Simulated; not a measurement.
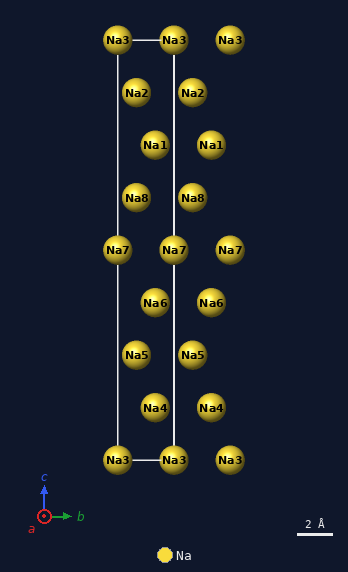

This is the input geometry for a relaxation of crystalline Na (a generated structure, set up in P6_3/mmc). Style: spheres-only. Shown: the cell of the calculation, repeated 1 × 2 × 1 with one cell outlined, along the a axis.

All numbers below come from an electronic-structure code, DFT PBE, scalar-relativistic, plane waves, PAW.

Input file:
```yaml
crystal:
  lattice:
    - [3.7539718824, -2.89e-08, 0.0]
    - [-1.8769859162, 3.2510350297, 0.0]
    - [0.0, 0.0, 24.2919426]
  atoms:
    - { symbol: Na, position: [0.3333333333, 0.6666666667, 0.75] }
    - { symbol: Na, position: [0.6666666667, 0.3333333333, 0.874989] }
    - { symbol: Na, position: [0.0, 0.0, 0.0] }
    - { symbol: Na, position: [0.3333333333, 0.6666666667, 0.125011] }
    - { symbol: Na, position: [0.6666666667, 0.3333333333, 0.25] }
    - { symbol: Na, position: [0.3333333333, 0.6666666667, 0.374989] }
    - { symbol: Na, position: [0.0, 0.0, 0.5] }
    - { symbol: Na, position: [0.6666666667, 0.3333333333, 0.625011] }
basis:
  ecutwfc: 420
kpoints:
  mp_grid: { grid: [12, 12, 2] }
hamiltonian:
  xc: pbe
scf:
  occupations: { method: fermi_dirac, width: 0.15 }
output:
  forces: true
  stress: true
  eigenvalues: true
relax:
  adjacent_minimum: "off"
  f_tol: 0.001
  max_steps: 60
  cell: { stress_tol: 0.01 }
```

Run as
```bash
dft run input.yaml --threads 4 --pin off --max-ram 8192MiB --backend cpu --events-out ev --progress --plain --runs-dir out
```

What does the optimiser find from here?

Answer. Over 2 accepted moves (3 points after the start) the energy falls by 0.5 meV per cell of the calculation. The largest force component goes from 0.00017 to under 0.0001 eV/Å. The pressure goes from 0.03 to 0.00 GPa. The SCF was repeated once at an unchanged geometry on a basis and grid sized afresh for the cell, which shifted the energy by less than 0.05 meV per cell of the calculation at most. The atoms keep their places relative to the cell (all moves are under 0.005 Å). Cell: a = b 3.754 → 3.751 Å (−0.1 %), c 24.292 → 24.440 Å (+0.6 %). Volume +0.5 %. Near-neighbour distances that change, for instance: Na1–Na2 3.730 → 3.745 Å. The space group stays P6_3/mmc (No. 194).

The structure at the end:

```
CELL_PARAMETERS angstrom
3.75099 0.00000 0.00000
-1.87550 3.24845 0.00000
0.00000 0.00000 24.44039
ATOMIC_POSITIONS crystal
Na 0.33333 0.66667 0.75000
Na 0.66667 0.33333 0.87500
Na 0.00000 0.00000 0.00000
Na 0.33333 0.66667 0.12500
Na 0.66667 0.33333 0.25000
Na 0.33333 0.66667 0.37500
Na 0.00000 0.00000 0.50000
Na 0.66667 0.33333 0.62500
```

Timing: the PBE cell relaxation behind this (8 atoms in its input) needed 26 s (wall time) on 4 threads of AMD EPYC 7R43 (Zen 3), with a peak memory of 0.86 GiB. The host was shared with other jobs. The program was a development build.
